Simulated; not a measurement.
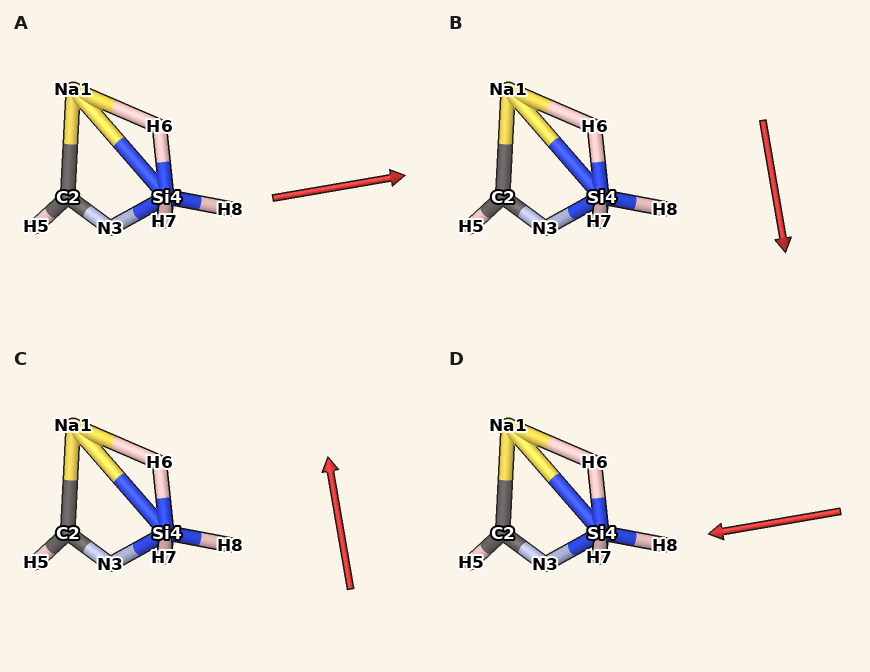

The same molecule four times, each with an arrow. Computed geometry: PBE0-D4/def2-TZVP optimisation. No frequency run is at hand to confirm it as a minimum. Properties computed with RKS PBE0-D4/def2-TZVP.

Which arrow points along the dipole moment, from the negative to the positive end?

C. The dipole moment is 6.00 D; it points from the side of N3, H7, H8 to the side of Na1 (the outermost atoms at the two ends).

Run time: the PBE0-D4/def2-TZVP run behind this (8 atoms in its input) took 15 s (wall time) on 2 threads of Intel Xeon 6975P-C. The host was shared with other jobs. The program was a development build.
